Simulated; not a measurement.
Single-point calculation, with input and output: Sb

System: Sb (2 atoms in the cell).
Method: DFT, PBE, all-electron LAPW, Dirac equation with spin-orbit coupling.

It belongs to a series of runs on one base structure; here: spin-orbit coupling on, LAPW. Figures and captions count atoms from 1; the log counts them from 0 in places.

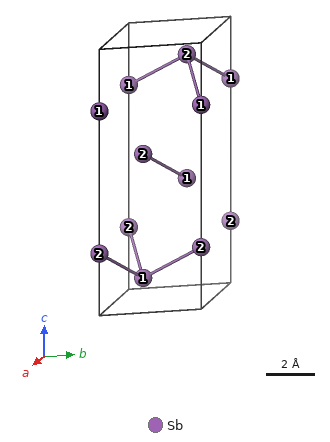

Fig. 1: The input geometry (ball-and-stick view of the cell 3 times as large as that of the calculation, set on its symmetry axes, seen slightly off an axis; atoms are numbered from 1 in the order of the input).

Input file:
```yaml
crystal:
  lattice:
    - [2.1873299643, 1.2628555437, 3.845212854]
    - [-2.1873299643, 1.2628555437, 3.845212854]
    - [0.0, -2.5257110874, 3.845212854]
  atoms:
    - { symbol: Sb, position: [0.7672376294, 0.7672376294, 0.7672376294] }
    - { symbol: Sb, position: [0.2327623706, 0.2327623706, 0.2327623706] }
kpoints:
  mp_grid: { grid: [14, 14, 14] }
scf:
  occupations: { method: fermi_dirac, width: 0.05 }
hamiltonian:
  xc: pbe
  pseudopotentials: { kind: all_electron, lapw: { basis_error: 0.0005 } }
output:
  forces: true
  stress: true
  eigenvalues: true
magnetization:
  noncollinear: true
  spin_orbit: true
```

Launched with:
```bash
dft run input.yaml --threads 1 --pin off --max-ram 3072MiB --backend cpu --events-out ev --progress --plain --runs-dir out
```

The program's output:
```
LAPW: plane waves up to 7.927 Å⁻¹, error target 5.0e-4 eV per atom; Dirac's equation on spinors; Sb in spheres of 1.475 Å, 23 of its electrons in bands (how accurate: hamiltonian.pseudopotentials.lapw.basis_error, Limitations)
Engine: dft, x86_64-unknown-linux-gnu
Pseudopotentials: kind: all_electron
Pseudopotential: Sb, LAPW, valence charge 23, lapw/all_electron/dirac/gaussian/Sb, Dirac's equation, gaussian nucleus
Functional definition: PBE
  parameter kappa = 0.804
  parameter beta = 0.06672455060314922
  exchange = pbe_x(kappa = kappa, mu = beta*pi^2/3)
  correlation = pbe_c(beta = beta)
non-collinear run that drives no moment, with spin-orbit: no starting moment large enough to seed its density (crystal.atoms[].spin), no starting occupations that ask for one, no magnetisation constraint and no magnetic field, so the semilocal B_xc is pinned to zero
Crystal: 2 atoms, lattice volume = 63.729 Å³
Basis set: ecut = 239.39455382184093 eV, 543 PW (Γ), exchange–correlation at level 2
Bands: 56, of which v1, the nominal top of the filled ones, is band 46 counted from 1 (45 counted from 0)
Symmetry: 12 space group operations + 12 with time reversal
Magnetic group: BNS 166.98 (UNI 1328), of the structure as read, at distance tolerance 4.0e-5 Å
k-points: 288 of 2744
Non-local potential: Sb, projectors of the file, none
Initial density: superposition of atomic densities (chi_scale 0.1, normalization cell)
Initial wavefunctions: plane waves of lowest kinetic energy (no species holds an atomic orbital)
Functional: x = pbe(κ = 0.804, μ = 0.2195149727645171), c = pbe(β = 0.06672455060314922)
iter 1 solved again at ethr=1.63e-4 eV; its pass at ethr=1.00e-1 eV (dr2=7.50e-2 eV) is discarded
SCF iter   1: F=—  HF=-352848.186220 eV  |F-HF|=—  |Δ(HF+E_count)|=         —  Δρ=1.18e-2  dr2=7.60e-2  dr2_m=0.00e0 (ungated)  ethr=1.63e-4  |M|=0.00e0 ∫|m|=0.00e0 μB  β_m=0.30  ⟨swp⟩=3.0  Hψ=106746  notcnv=0
preconditioner: auto → Kerker (q_TF=auto, 2.584 Å⁻¹)  [metal: Δε(μ)=0.074 eV  Ē_g=9.231 eV  σ=0.050 eV  W_gap=0.36  n_scr=14 (ndim 8)  ℏωp=14.7 eV  f_vac=0.025  D(μ)=0.10/eV (n_scr^D=0)]
spin=Noncollinear: Kerker preconditioning applied to the charge; magnetization (m_x, m_y, m_z) channels mix plain (no charge-response kernel on spin).
SCF iter   2: F=—  HF=-352848.185135 eV  |F-HF|=—  |Δ(HF+E_count)|=   1.08e-3  Δρ=9.58e-3  dr2=5.57e-2  dr2_m=0.00e0 (ungated)  ethr=1.63e-4  |M|=0.00e0 ∫|m|=0.00e0 μB  β_m=0.65  ⟨swp⟩=2.0  Hψ=47798  notcnv=0
SCF iter   3: F=—  HF=-352848.187477 eV  |F-HF|=—  |Δ(HF+E_count)|=   2.34e-3  Δρ=2.95e-3  dr2=8.51e-3  dr2_m=0.00e0 (ungated)  ethr=1.21e-4  |M|=0.00e0 ∫|m|=0.00e0 μB  β_m=0.68  ⟨swp⟩=2.0  Hψ=47790  notcnv=0
SCF iter   4: F=—  HF=-352848.187494 eV  |F-HF|=—  |Δ(HF+E_count)|=   1.64e-5  Δρ=1.11e-3  dr2=1.71e-3  dr2_m=0.00e0 (ungated)  ethr=1.85e-5  |M|=0.00e0 ∫|m|=0.00e0 μB  β_m=0.84  ⟨swp⟩=2.0  Hψ=47796  notcnv=0
SCF iter   5: F=—  HF=-352848.187775 eV  |F-HF|=—  |Δ(HF+E_count)|=         —  Δρ=4.58e-4  dr2=2.29e-4  dr2_m=0.00e0 (ungated)  ethr=3.72e-6  |M|=0.00e0 ∫|m|=0.00e0 μB  β_m=0.88  ⟨swp⟩=2.0  Hψ=48168  notcnv=0
the basis was enlarged: its passes take 3.0 MiB over the memory plan, 1 of 1 planned eigensolver slots
SCF iter   6: F=—  HF=-352848.187919 eV  |F-HF|=—  |Δ(HF+E_count)|=   1.45e-4  Δρ=2.40e-4  dr2=6.07e-5  dr2_m=0.00e0 (ungated)  ethr=4.97e-7  |M|=0.00e0 ∫|m|=0.00e0 μB  β_m=0.88  ⟨swp⟩=2.9  Hψ=49078  notcnv=0
iter 7 solved again at ethr=9.22e-9 eV; its pass at ethr=1.32e-7 eV (dr2=4.24e-6 eV) is discarded
SCF iter   7: F=—  HF=-352848.187955 eV  |F-HF|=—  |Δ(HF+E_count)|=   3.60e-5  Δρ=6.77e-5  dr2=4.24e-6  dr2_m=0.00e0 (ungated)  ethr=9.22e-9  |M|=0.00e0 ∫|m|=0.00e0 μB  β_m=0.91  ⟨swp⟩=2.0  Hψ=83004  notcnv=0
SCF iter   8: F=—  HF=-352848.187958 eV  |F-HF|=—  |Δ(HF+E_count)|=   3.25e-6  Δρ=1.64e-5  dr2=2.02e-7  dr2_m=0.00e0 (ungated)  ethr=9.21e-9  |M|=0.00e0 ∫|m|=0.00e0 μB  β_m=0.95  ⟨swp⟩=3.0  Hψ=50640  notcnv=0
SCF iter   9: F=-352848.187959 eV  HF=-352848.187959 eV  |F-HF|=2.39e-9  |Δ(HF+E_count)|=   9.81e-8  Δρ=5.85e-6  dr2=3.82e-8  dr2_m=0.00e0 (ungated)  ethr=4.39e-10  |M|=0.00e0 ∫|m|=0.00e0 μB  ⟨swp⟩=3.0  Hψ=49754  notcnv=0
SCF 1 converged in 9 iterations: F = -352848.187959 eV  dr2 = 3.82e-8
```

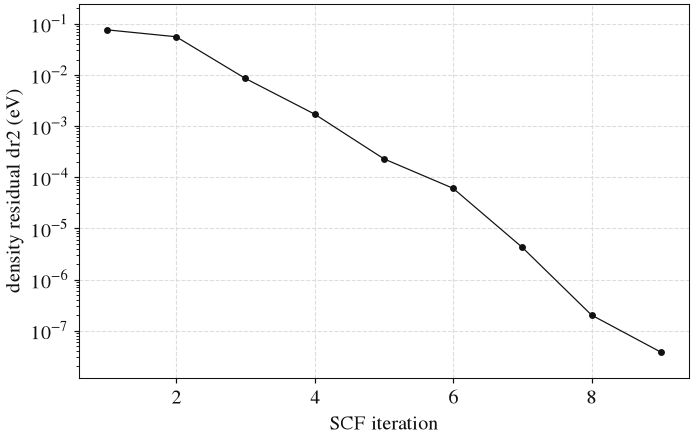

Fig. 2: Convergence of the self-consistent field: density residual dr2 against the SCF iteration. The residual falls at every step.

```
SCF converged after 9 iterations
Magnetization: |M| = 0.0000 μB,  M = (+0.0000, +0.0000, +0.0000) μB
Absolute magnetization: 0.0000 μB (∫|m|)
  site 0: m = (+0.0000, +0.0000, +0.0000) μB, |m| = 0.0000 μB  (R = 1.48 Å)
  site 1: m = (+0.0000, +0.0000, +0.0000) μB, |m| = 0.0000 μB  (R = 1.48 Å)
Free energy (F): -352848.187959 eV
Harris-Foulkes:  -352848.187959 eV  (|F-HF|=2.39e-9)
Internal energy: -352848.187035 eV  (E = F + TS)
E sigma→0 (E₀):  -352848.187497 eV
Entropy (-TS):   -0.000924 eV (-0.462 meV/atom)
Fermi energy:    11.764135 eV
--- Per-component energies (eV) ---
  E_band       = -1844.532853
  E_kinetic    = 372313.428374
  E_xc         = -9292.101312
  E_electrostatic = -715869.514097  (all electrons and nuclei)
  E_smearing   = -0.000924  (= −TS)
  E_closure    = 0.000000  (closes the sum)
  E_atoms      = -352839.870251  (free atoms, spherical and without spin; not in F)
  Σ components = -352848.187959   (vs F -352848.187959, Δ=0.00e0)
  Basis errors (estimates in eV, not in F): energy 2.1e-4 per atom: plane waves 1.9e-4 (1.1e-4 summed), levels above the bands 1.8e-48, relativity 4.6e-8, radial functions 2.1e-5, core shells 2.6e-9; eigenvalues (radial functions only) 2.2e-7; not estimated: angular momenta, meshes, grids; target (lapw.basis_error) 5.0e-4; muffin-tin radii Sb 1.475 Å
--- Forces (eV/Å), atoms counted from 1 ---
  atom   1  Sb    -0.00000000    -0.00000000     0.00851245
  atom   2  Sb     0.00000000     0.00000000    -0.00851245
  max |Σ_I F_I| component: 6.94e-18 eV/Å
--- Stress (GPa, compression-positive) ---
        0.118309      -0.000000      -0.000000
       -0.000000       0.118309      -0.000000
       -0.000000      -0.000000       0.069725
  P = ⅓ Tr σ = 0.1021 GPa (1.021 kbar)
--- Band table (eV; the first three rows and the last of 288) ---
  k-point 0: bands = ["-132.6110", "-132.6110", "-132.6105", "-132.6105", "-91.5764", "-91.5764", "-91.5743", "-91.5743", "-82.9981", "-82.9981", "-82.9942", "-82.9942", "-82.9870", "-82.9870", "-82.9838", "-82.9838", "-18.1979", "-18.1979", "-18.1809", "-18.1809", "-18.1545", "-18.1545", "-18.1420", "-18.1420", "-16.9832", "-16.9832", "-16.9685", "-16.9685", "-16.9684", "-16.9684", "-16.8725", "-16.8725", "-16.8641", "-16.8641", "-16.8613", "-16.8613", "-0.5300", "-0.5300", "6.7261", "6.7261", "9.4827", "9.4827", "10.1740", "10.1740", "10.3490", "10.3490", "13.5347", "13.5347", "14.3048", "14.3048", "14.6317", "14.6317", "16.9918", "16.9918", "17.0384", "17.0384"]
  k-point 1: bands = ["-132.6110", "-132.6110", "-132.6105", "-132.6105", "-91.5764", "-91.5764", "-91.5743", "-91.5743", "-82.9981", "-82.9981", "-82.9943", "-82.9943", "-82.9870", "-82.9870", "-82.9838", "-82.9838", "-18.1973", "-18.1973", "-18.1806", "-18.1806", "-18.1545", "-18.1545", "-18.1422", "-18.1422", "-16.9822", "-16.9822", "-16.9714", "-16.9714", "-16.9635", "-16.9635", "-16.8750", "-16.8750", "-16.8639", "-16.8639", "-16.8624", "-16.8624", "-0.4765", "-0.4765", "6.5111", "6.5111", "9.5200", "9.5200", "10.1912", "10.1912", "10.3603", "10.3603", "13.4942", "13.4942", "14.2147", "14.2147", "14.4832", "14.4832", "16.7327", "16.7327", "16.9765", "16.9765"]
  k-point 2: bands = ["-132.6110", "-132.6110", "-132.6105", "-132.6105", "-91.5763", "-91.5763", "-91.5744", "-91.5744", "-82.9980", "-82.9980", "-82.9944", "-82.9944", "-82.9868", "-82.9868", "-82.9839", "-82.9839", "-18.1956", "-18.1956", "-18.1795", "-18.1795", "-18.1544", "-18.1544", "-18.1427", "-18.1427", "-16.9796", "-16.9796", "-16.9722", "-16.9722", "-16.9570", "-16.9570", "-16.8808", "-16.8808", "-16.8667", "-16.8667", "-16.8639", "-16.8639", "-0.3167", "-0.3167", "5.9591", "5.9591", "9.5795", "9.5795", "10.1768", "10.1768", "10.4609", "10.4609", "13.2998", "13.2998", "13.9517", "13.9517", "14.1128", "14.1128", "16.4491", "16.4491", "16.9048", "16.9048"]
  k-point 287: bands = ["-132.6110", "-132.6110", "-132.6105", "-132.6105", "-91.5763", "-91.5763", "-91.5744", "-91.5744", "-82.9979", "-82.9979", "-82.9944", "-82.9944", "-82.9867", "-82.9867", "-82.9841", "-82.9841", "-18.1896", "-18.1896", "-18.1676", "-18.1676", "-18.1578", "-18.1578", "-18.1486", "-18.1486", "-16.9706", "-16.9706", "-16.9533", "-16.9533", "-16.9477", "-16.9477", "-16.8893", "-16.8893", "-16.8846", "-16.8846", "-16.8820", "-16.8820", "0.8498", "0.8498", "3.0726", "3.0726", "10.2563", "10.2563", "10.7791", "10.7791", "11.1827", "11.1827", "11.8928", "11.8928", "12.2344", "12.2344", "12.8811", "12.8811", "18.6411", "18.6411", "20.5246", "20.5246"]
```

Summary:

```csv
quantity,value
outcome,converged
space group (tolerance 0.01 Å),R-3m (166)
electrons in bands (core shells apart),46
free energy,−352848.1880 eV
Fermi energy,11.764 eV
net moment of the cell,0.00 μB
integrated absolute moment,0.00 μB
pressure,0.10 GPa
largest force (length of the vector),0.009 eV/Å
hardware,"1 thread of Intel Xeon @ 2.90GHz (Ice Lake), 192 GiB of memory available, shared host"
wall time,15 min
peak memory,1.9 GiB
```
